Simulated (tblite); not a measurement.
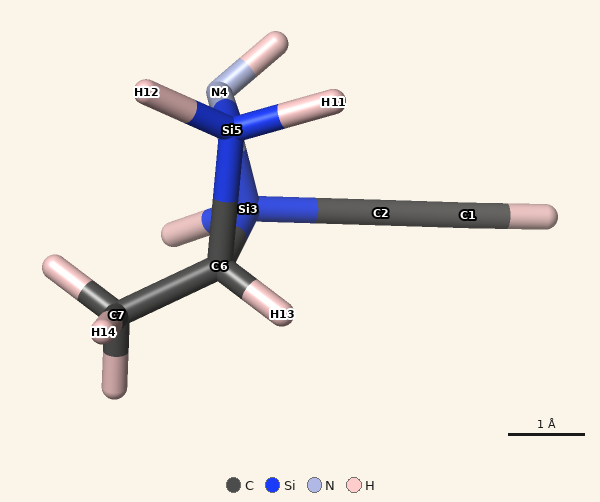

**Figure 1.** The structure as given in the input (stick view, seen at a tilt; atoms are numbered from 1 in the order of the input).

**Run report: C4H9NSi2, geometry relaxation**

System: C4H9NSi2, SMILES C#C[Si@@H]1N[SiH2][C@H]1C.
Method: GFN2-xTB geometry optimisation, gas phase (tblite 0.8.0).

## Input file
```
{"job": {"xc": "GFN2-xTB", "basis": "xTB", "kind": "relax"}, "charge": 0, "multiplicity": 1}
C      3.535300    -0.250500     0.293700
C      2.406000    -0.150600    -0.149300
Si     0.692000    -0.001200    -0.799000
N      0.097100     1.594200    -0.589800
Si    -0.807800     1.204600     0.816000
C     -0.709300    -0.630700     0.329700
C     -1.918100    -1.213500    -0.357000
H      4.524800    -0.324300     0.681300
H      0.536900    -0.386600    -2.219300
H      0.866300     2.193100    -0.323700
H     -0.009500     1.573800     1.994000
H     -2.156300     1.804200     0.718200
H     -0.337700    -1.254700     1.159400
H     -2.732000    -1.357700     0.361000
H     -2.305000    -0.587700    -1.170700
H     -1.690300    -2.203600    -0.755800
```

The first line tells a small driver script what to run in tblite; the rest is the geometry in Å.

Hardware: 1 CPU thread, shared host.

Run as:
```bash
OMP_NUM_THREADS=1 python <driver script> task.json out
```

## Output
```
step      E/eV     max force
  0    -529.07036    2.304
  1    -529.17054    3.737
  2    -529.20992    2.746
  3    -529.28517    0.816
  4    -529.32748    0.729
  5    -529.41188    1.380
  6    -529.45638    0.982
  7    -529.48949    0.403
  8    -529.51256    0.421
  9    -529.54514    0.801
 10    -529.57467    0.660
 11    -529.59013    0.269
 12    -529.59421    0.873
 13    -529.60644    0.445
 14    -529.61185    0.209
 15    -529.61780    0.185
 16    -529.62034    0.117
 17    -529.62298    0.107
 18    -529.62443    0.108
 19    -529.62614    0.124
 20    -529.62799    0.126
 21    -529.63069    0.133
 22    -529.63350    0.134
 23    -529.63562    0.111
 24    -529.63686    0.074
 25    -529.63779    0.086
 26    -529.63888    0.081
 27    -529.64009    0.076
 28    -529.64110    0.066
 29    -529.64190    0.071
 30    -529.64273    0.085
 31    -529.64381    0.096
 32    -529.64507    0.094
 33    -529.64628    0.098
 34    -529.64742    0.118
 35    -529.64870    0.136
 36    -529.65034    0.134
 37    -529.65221    0.123
 38    -529.65387    0.106
 39    -529.65510    0.070
 40    -529.65604    0.069
 41    -529.65701    0.069
 42    -529.65817    0.096
 43    -529.65931    0.095
 44    -529.66018    0.164
 45    -529.66074    0.148
 46    -529.66146    0.067
 47    -529.66241    0.079
 48    -529.66345    0.095
 49    -529.66459    0.086
 50    -529.66543    0.069
 51    -529.66587    0.047
 52    -529.66631    0.052
 53    -529.66686    0.069
 54    -529.66763    0.080
 55    -529.66833    0.073
 56    -529.66882    0.050
 57    -529.66921    0.063
 58    -529.66970    0.077
 59    -529.67041    0.081
 60    -529.67130    0.080
 61    -529.67207    0.067
 62    -529.67259    0.061
 63    -529.67301    0.066
 64    -529.67343    0.063
 65    -529.67381    0.053
 66    -529.67410    0.045
 67    -529.67439    0.070
 68    -529.67481    0.081
 69    -529.67561    0.080
 70    -529.67630    0.069
 71    -529.67675    0.051
 72    -529.67697    0.037
 73    -529.67712    0.040
 74    -529.67730    0.039
 75    -529.67749    0.040
 76    -529.67763    0.039
 77    -529.67778    0.030
 78    -529.67795    0.038
 79    -529.67814    0.043
 80    -529.67835    0.045
 81    -529.67854    0.038
 82    -529.67871    0.033
 83    -529.67886    0.036
 84    -529.67899    0.032
 85    -529.67912    0.034
 86    -529.67922    0.023
 87    -529.67929    0.020
 88    -529.67934    0.024
 89    -529.67939    0.023
 90    -529.67943    0.017
 91    -529.67948    0.015
 92    -529.67951    0.013
 93    -529.67954    0.012
 94    -529.67956    0.011
 95    -529.67958    0.012
 96    -529.67960    0.016
 97    -529.67963    0.017
 98    -529.67966    0.014
 99    -529.67969    0.013
100    -529.67971    0.011
101    -529.67974    0.016
102    -529.67976    0.017
103    -529.67980    0.015
104    -529.67984    0.018
105    -529.67989    0.016
106    -529.67993    0.014
107    -529.67997    0.015
108    -529.67999    0.020
109    -529.68003    0.018
110    -529.68006    0.021
111    -529.68009    0.012
112    -529.68011    0.012
113    -529.68012    0.010
114    -529.68014    0.009
115    -529.68015    0.009
116    -529.68016    0.009
117    -529.68017    0.007
118    -529.68018    0.006
119    -529.68019    0.007
120    -529.68020    0.007
121    -529.68020    0.006
122    -529.68021    0.007
123    -529.68022    0.008
124    -529.68022    0.007
125    -529.68023    0.007
126    -529.68024    0.005
127    -529.68024    0.005
128    -529.68025    0.006
129    -529.68025    0.005
130    -529.68026    0.006
131    -529.68026    0.004
132    -529.68026    0.004
133    -529.68027    0.003
134    -529.68027    0.002
```

## Trajectory as extended XYZ (Å, eV, eV/Å), 12 frames, from step=0 to step=134
```
16
Properties=species:S:1:pos:R:3:forces:R:3 step=0 energy=-529.07036
C     3.5353   -0.2505    0.2937   -1.0210   0.1150  -0.3940
C     2.4060   -0.1506   -0.1493    1.6430  -0.3300   0.6430
Si    0.6920   -0.0012   -0.7990    0.2340  -1.7150  -1.5210
N     0.0971    1.5942   -0.5898    1.0730   1.4250   0.0270
Si   -0.8078    1.2046    0.8160   -1.6520   0.3620   1.2500
C    -0.7093   -0.6307    0.3297    0.5900   0.0010   0.6290
C    -1.9181   -1.2135   -0.3570   -0.4240  -0.4460   0.1100
H     4.5248   -0.3243    0.6813   -0.4380   0.0370  -0.1750
H     0.5369   -0.3866   -2.2193    0.1790   0.0800   0.2690
H     0.8663    2.1931   -0.3237   -0.2150   0.6670  -0.6980
H    -0.0095    1.5738    1.9940   -0.2720  -0.0960   0.0680
H    -2.1563    1.8042    0.7182    0.3590  -0.0710   0.1060
H    -0.3377   -1.2547    1.1594   -0.4120  -0.0920  -0.3720
H    -2.7320   -1.3577    0.3610    0.0220   0.1080  -0.0440
H    -2.3050   -0.5877   -1.1707    0.3070  -0.0890   0.2550
H    -1.6903   -2.2036   -0.7558    0.0290   0.0440  -0.1540
16
Properties=species:S:1:pos:R:3:forces:R:3 step=12 energy=-529.59421
C     3.5237   -0.2933    0.2658    0.4740  -0.0340   0.1950
C     2.4337   -0.3452   -0.2290   -0.2530  -0.0250  -0.1250
Si    0.7231   -0.0579   -0.8567    0.0460  -0.0690  -0.0230
N     0.3046    1.5690   -0.3863   -0.5040  -0.7030   0.1180
Si   -0.8308    1.2295    0.8877   -0.0320   0.0570   0.0590
C    -0.6843   -0.6009    0.3246    0.0110   0.0270   0.0980
C    -1.9097   -1.2147   -0.3450    0.0360  -0.0670   0.1250
H     4.4885   -0.2925    0.6878    0.0090  -0.0480  -0.0140
H     0.6163   -0.3950   -2.2689   -0.0240   0.0360  -0.1370
H     0.7350    2.4200   -0.6441    0.2940   0.6920  -0.2040
H    -0.2487    1.5489    2.1880   -0.0260  -0.0220   0.1330
H    -2.1433    1.8497    0.7486   -0.0560   0.0610  -0.0920
H    -0.3541   -1.2638    1.1290   -0.0290   0.0100  -0.0970
H    -2.7133   -1.3644    0.3785   -0.0340   0.1770  -0.0290
H    -2.2722   -0.5737   -1.1542    0.0490  -0.2120   0.1630
H    -1.6760   -2.2068   -0.7373    0.0400   0.1190  -0.1700
16
Properties=species:S:1:pos:R:3:forces:R:3 step=24 energy=-529.63686
C     3.5619   -0.3429    0.2611   -0.0370   0.0030  -0.0150
C     2.4618   -0.3382   -0.2252    0.0060   0.0180   0.0090
Si    0.7411   -0.0548   -0.8545   -0.0230   0.0150   0.0150
N     0.2369    1.5614   -0.4196    0.0580   0.0450   0.0100
Si   -0.8549    1.2297    0.8941   -0.0010   0.0140  -0.0150
C    -0.6596   -0.6012    0.3468   -0.0130  -0.0180  -0.0280
C    -1.8863   -1.2070   -0.3206   -0.0120  -0.0500  -0.0020
H     4.5272   -0.3620    0.6813    0.0040  -0.0630  -0.0250
H     0.6260   -0.3443   -2.2864    0.0260   0.0020   0.0610
H     0.6565    2.4369   -0.6855   -0.0350  -0.0020  -0.0030
H    -0.3371    1.5144    2.2336    0.0160   0.0170   0.0190
H    -2.1412    1.8920    0.6899   -0.0410  -0.0200  -0.0140
H    -0.3382   -1.2813    1.1365    0.0440   0.0480   0.0210
H    -2.6958   -1.3386    0.3973   -0.0130   0.0400   0.0210
H    -2.2478   -0.5675   -1.1240    0.0090  -0.0300   0.0130
H    -1.6581   -2.1877   -0.7363    0.0120  -0.0210  -0.0670
16
Properties=species:S:1:pos:R:3:forces:R:3 step=36 energy=-529.65034
C     3.5809   -0.4062    0.2452   -0.0060  -0.0330  -0.0190
C     2.4689   -0.3028   -0.2014    0.0140  -0.0190  -0.0080
Si    0.7503   -0.0065   -0.8352    0.0640   0.0030   0.0540
N     0.2232    1.6000   -0.4003   -0.0390  -0.0070   0.0170
Si   -0.8929    1.2441    0.8891    0.0290   0.0650   0.0040
C    -0.6484   -0.5827    0.3489   -0.0040   0.0420   0.0480
C    -1.8642   -1.2164   -0.3113   -0.0150  -0.0350  -0.0150
H     4.5571   -0.5195    0.6277   -0.0640   0.0010  -0.0220
H     0.6644   -0.3193   -2.2595   -0.0030   0.0150  -0.0360
H     0.5847    2.4879   -0.7040    0.0190   0.0220   0.0190
H    -0.3878    1.5355    2.2385   -0.0630   0.0270  -0.0840
H    -2.1978    1.8597    0.6408    0.0220  -0.0190   0.0420
H    -0.3003   -1.2311    1.1534   -0.0280  -0.0490  -0.0130
H    -2.6723   -1.3539    0.4053   -0.0250   0.0310   0.0680
H    -2.2362   -0.5867   -1.1157   -0.0070   0.0350  -0.0230
H    -1.6371   -2.1932   -0.7330    0.1050  -0.0780  -0.0310
16
Properties=species:S:1:pos:R:3:forces:R:3 step=48 energy=-529.66345
C     3.5861   -0.5059    0.2081    0.0200  -0.0100   0.0080
C     2.4735   -0.3041   -0.1977   -0.0230  -0.0010  -0.0150
Si    0.7628    0.0447   -0.8114   -0.0660   0.0040  -0.0180
N     0.1999    1.6427   -0.3867    0.0210   0.0230   0.0010
Si   -0.9401    1.2758    0.8786   -0.0170  -0.0140  -0.0210
C    -0.6349   -0.5518    0.3627   -0.0920   0.0070   0.0230
C    -1.8243   -1.2322   -0.3048    0.0030  -0.0160  -0.0030
H     4.5587   -0.6881    0.5633    0.0510  -0.0130   0.0200
H     0.6940   -0.2558   -2.2412   -0.0250   0.0200  -0.0220
H     0.5527    2.5371   -0.6855   -0.0040  -0.0180   0.0240
H    -0.4778    1.6354    2.2210   -0.0050   0.0060   0.0070
H    -2.2757    1.8240    0.6274    0.0490  -0.0090  -0.0220
H    -0.2918   -1.1959    1.1735    0.0340   0.0290   0.0050
H    -2.6290   -1.3877    0.4158    0.0210  -0.0100  -0.0390
H    -2.2164   -0.6255   -1.1201    0.0270  -0.0050   0.0340
H    -1.5455   -2.2038   -0.7145    0.0070   0.0040   0.0170
16
Properties=species:S:1:pos:R:3:forces:R:3 step=60 energy=-529.67130
C     3.5698   -0.6013    0.1683   -0.0160   0.0130  -0.0080
C     2.4649   -0.3262   -0.2175    0.0500   0.0030   0.0000
Si    0.7586    0.0937   -0.7980   -0.0530  -0.0500   0.0320
N     0.2087    1.6834   -0.3434    0.0040   0.0570   0.0010
Si   -0.9832    1.3082    0.8689    0.0040  -0.0480   0.0190
C    -0.6270   -0.5187    0.3885   -0.0530  -0.0350  -0.0340
C    -1.7738   -1.2617   -0.2866   -0.0220  -0.0070  -0.0240
H     4.5380   -0.8388    0.5052    0.0120  -0.0090   0.0080
H     0.6553   -0.1567   -2.2353   -0.0090  -0.0150  -0.0220
H     0.5468    2.5824   -0.6420    0.0290   0.0130   0.0090
H    -0.5811    1.7127    2.2175   -0.0190  -0.0050   0.0090
H    -2.3145    1.8167    0.5399   -0.0090   0.0170  -0.0130
H    -0.2607   -1.1315    1.2148    0.0020   0.0360  -0.0290
H    -2.5948   -1.4524    0.4062    0.0620   0.0100   0.0400
H    -2.1736   -0.6790   -1.1142    0.0110   0.0060  -0.0160
H    -1.4408   -2.2216   -0.6840    0.0070   0.0140   0.0280
16
Properties=species:S:1:pos:R:3:forces:R:3 step=73 energy=-529.67712
C     3.5555   -0.6424    0.1378   -0.0060  -0.0040  -0.0120
C     2.4651   -0.3281   -0.2596    0.0070  -0.0060   0.0020
Si    0.7533    0.1239   -0.8033    0.0140   0.0210  -0.0120
N     0.2480    1.7148   -0.2931   -0.0050  -0.0170  -0.0040
Si   -1.0099    1.3305    0.8493   -0.0270  -0.0100  -0.0070
C    -0.6291   -0.4922    0.3775   -0.0010   0.0020   0.0050
C    -1.7481   -1.2904   -0.2739   -0.0140  -0.0020   0.0050
H     4.5132   -0.9183    0.4777   -0.0070   0.0140  -0.0090
H     0.5938   -0.1183   -2.2400    0.0300   0.0170   0.0210
H     0.6115    2.6146   -0.5581    0.0160   0.0040   0.0030
H    -0.6966    1.7223    2.2242    0.0090   0.0040   0.0100
H    -2.3220    1.8474    0.4550    0.0080  -0.0030  -0.0200
H    -0.2422   -1.0704    1.2177    0.0080  -0.0110   0.0040
H    -2.5500   -1.4907    0.4361   -0.0180  -0.0030   0.0100
H    -2.1715   -0.7465   -1.1158   -0.0100   0.0000   0.0000
H    -1.3786   -2.2475   -0.6427   -0.0050  -0.0060   0.0040
16
Properties=species:S:1:pos:R:3:forces:R:3 step=85 energy=-529.67912
C     3.5561   -0.6567    0.1170   -0.0050   0.0060   0.0000
C     2.4637   -0.3336   -0.2666    0.0210  -0.0090   0.0180
Si    0.7551    0.1353   -0.8021   -0.0030   0.0180   0.0000
N     0.2597    1.7224   -0.2717    0.0130   0.0120  -0.0080
Si   -1.0251    1.3356    0.8398    0.0080  -0.0140  -0.0150
C    -0.6326   -0.4869    0.3725   -0.0170  -0.0090  -0.0090
C    -1.7509   -1.3022   -0.2609   -0.0020  -0.0020   0.0030
H     4.5149   -0.9355    0.4499    0.0120   0.0000  -0.0070
H     0.6243   -0.0806   -2.2448   -0.0150   0.0090   0.0030
H     0.6396    2.6223   -0.5159   -0.0070  -0.0320   0.0090
H    -0.7456    1.7267    2.2231   -0.0050   0.0030  -0.0070
H    -2.3221    1.8536    0.4000   -0.0010  -0.0060   0.0040
H    -0.2339   -1.0560    1.2145   -0.0050   0.0040   0.0020
H    -2.5459   -1.4993    0.4590    0.0030   0.0110  -0.0050
H    -2.1859   -0.7728   -1.1066    0.0040  -0.0090   0.0120
H    -1.3788   -2.2633   -0.6185   -0.0010   0.0180   0.0010
16
Properties=species:S:1:pos:R:3:forces:R:3 step=97 energy=-529.67963
C     3.5620   -0.6595    0.1106    0.0040   0.0000  -0.0030
C     2.4654   -0.3388   -0.2630   -0.0050   0.0000  -0.0080
Si    0.7577    0.1364   -0.7990    0.0060  -0.0050   0.0030
N     0.2702    1.7225   -0.2612   -0.0130  -0.0030   0.0110
Si   -1.0301    1.3365    0.8313   -0.0050   0.0020   0.0120
C    -0.6354   -0.4861    0.3699    0.0110   0.0020  -0.0020
C    -1.7529   -1.3063   -0.2569    0.0040   0.0050   0.0000
H     4.5242   -0.9382    0.4337    0.0050   0.0010   0.0000
H     0.6197   -0.0612   -2.2434    0.0000  -0.0070   0.0000
H     0.6565    2.6208   -0.4969    0.0050   0.0040  -0.0020
H    -0.7681    1.7313    2.2168   -0.0030   0.0020  -0.0040
H    -2.3249    1.8503    0.3793    0.0050  -0.0040  -0.0030
H    -0.2355   -1.0491    1.2155   -0.0080   0.0010   0.0000
H    -2.5452   -1.4987    0.4669   -0.0060   0.0000  -0.0060
H    -2.1908   -0.7827   -1.1044   -0.0020   0.0020   0.0010
H    -1.3806   -2.2682   -0.6106    0.0010   0.0010   0.0020
16
Properties=species:S:1:pos:R:3:forces:R:3 step=109 energy=-529.68003
C     3.5765   -0.6545    0.0970   -0.0170  -0.0010  -0.0060
C     2.4746   -0.3421   -0.2686    0.0000   0.0000   0.0090
Si    0.7605    0.1301   -0.7883    0.0030   0.0030  -0.0080
N     0.2784    1.7174   -0.2464    0.0100  -0.0090  -0.0070
Si   -1.0353    1.3366    0.8307   -0.0050  -0.0120   0.0020
C    -0.6384   -0.4878    0.3765    0.0060   0.0040   0.0000
C    -1.7560   -1.3030   -0.2568   -0.0010   0.0010   0.0010
H     4.5422   -0.9293    0.4137   -0.0020   0.0050  -0.0070
H     0.6132   -0.0688   -2.2329    0.0030  -0.0030   0.0160
H     0.6685    2.6143   -0.4815    0.0020   0.0030  -0.0010
H    -0.7915    1.7410    2.2159   -0.0030   0.0030   0.0050
H    -2.3258    1.8415    0.3568    0.0030   0.0030   0.0030
H    -0.2469   -1.0521    1.2252   -0.0040   0.0070  -0.0040
H    -2.5541   -1.4900    0.4619   -0.0010  -0.0070  -0.0020
H    -2.1871   -0.7777   -1.1066    0.0040   0.0040  -0.0050
H    -1.3864   -2.2667   -0.6081   -0.0010  -0.0030   0.0030
16
Properties=species:S:1:pos:R:3:forces:R:3 step=121 energy=-529.68020
C     3.5805   -0.6562    0.0876    0.0010   0.0020  -0.0010
C     2.4746   -0.3427   -0.2641    0.0020  -0.0030  -0.0010
Si    0.7606    0.1292   -0.7817    0.0030  -0.0010   0.0040
N     0.2825    1.7164   -0.2382   -0.0010   0.0000   0.0000
Si   -1.0395    1.3376    0.8306    0.0040   0.0020  -0.0030
C    -0.6407   -0.4867    0.3803    0.0000  -0.0030  -0.0050
C    -1.7552   -1.3028   -0.2573   -0.0020  -0.0010   0.0010
H     4.5502   -0.9284    0.3938   -0.0010   0.0000  -0.0010
H     0.6126   -0.0756   -2.2247    0.0010   0.0010   0.0010
H     0.6751    2.6127   -0.4719   -0.0010   0.0030  -0.0010
H    -0.8080    1.7477    2.2163    0.0010  -0.0020   0.0010
H    -2.3258    1.8417    0.3449   -0.0030   0.0040   0.0010
H    -0.2515   -1.0492    1.2309   -0.0040  -0.0010   0.0020
H    -2.5573   -1.4893    0.4570   -0.0040  -0.0020   0.0020
H    -2.1812   -0.7779   -1.1100    0.0030  -0.0030  -0.0020
H    -1.3846   -2.2676   -0.6049    0.0020   0.0030   0.0000
16
Properties=species:S:1:pos:R:3:forces:R:3 step=134 energy=-529.68027
C     3.5843   -0.6559    0.0837    0.0000   0.0000   0.0000
C     2.4760   -0.3443   -0.2619   -0.0010   0.0010   0.0000
Si    0.7613    0.1279   -0.7771    0.0000  -0.0010  -0.0010
N     0.2824    1.7162   -0.2370    0.0010  -0.0010   0.0000
Si   -1.0417    1.3394    0.8298   -0.0010  -0.0010   0.0020
C    -0.6436   -0.4859    0.3817    0.0000   0.0010   0.0010
C    -1.7557   -1.3035   -0.2582    0.0000  -0.0010   0.0000
H     4.5556   -0.9274    0.3853    0.0000   0.0000   0.0000
H     0.6145   -0.0778   -2.2202    0.0000   0.0010   0.0000
H     0.6757    2.6120   -0.4711    0.0000   0.0010   0.0000
H    -0.8107    1.7462    2.2169    0.0010   0.0000  -0.0010
H    -2.3263    1.8486    0.3448    0.0010   0.0000   0.0000
H    -0.2582   -1.0474    1.2348    0.0000   0.0010  -0.0010
H    -2.5602   -1.4899    0.4535   -0.0020   0.0010   0.0000
H    -2.1787   -0.7810   -1.1138    0.0010   0.0000   0.0000
H    -1.3824   -2.2683   -0.6027    0.0010  -0.0010   0.0000
```

## Summary

- outcome: converged
- total energy: −529.6803 eV
- wall time: 1.9 s
- peak memory: 0.18 GiB

Hardware: one thread of Intel Xeon at 2.7 GHz. The machine was shared with other jobs.
